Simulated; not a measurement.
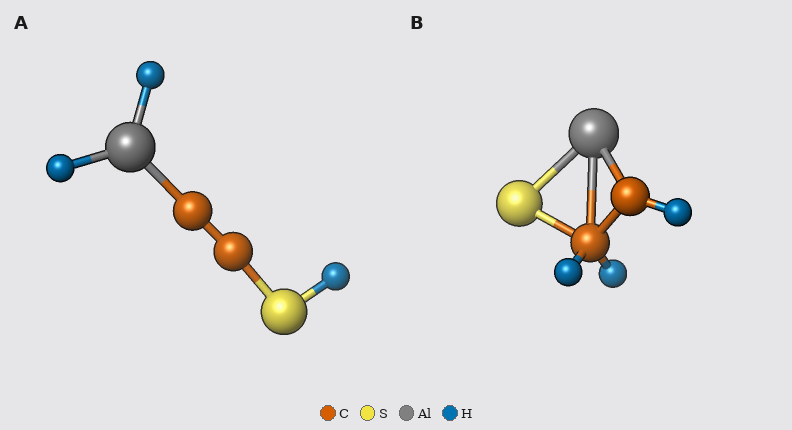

2 stationary structures of one formula. Geometries: PBE0-D4/def2-TZVP. Electronic energies: r2SCAN-D4/def2-TZVPP, without zero-point energy. No frequency run is at hand to confirm each as a minimum. Each is one conformer, not always the lowest.

Which structure is the most stable?

A is lowest; B lies 8.3 kcal/mol above it.

Cost: of two timed runs behind this (r2SCAN-D4/def2-TZVPP), the shorter took 3.5 s of wall time and the longer 5 s, on 2 threads of Arm Neoverse V2. Shared hosts; development build.
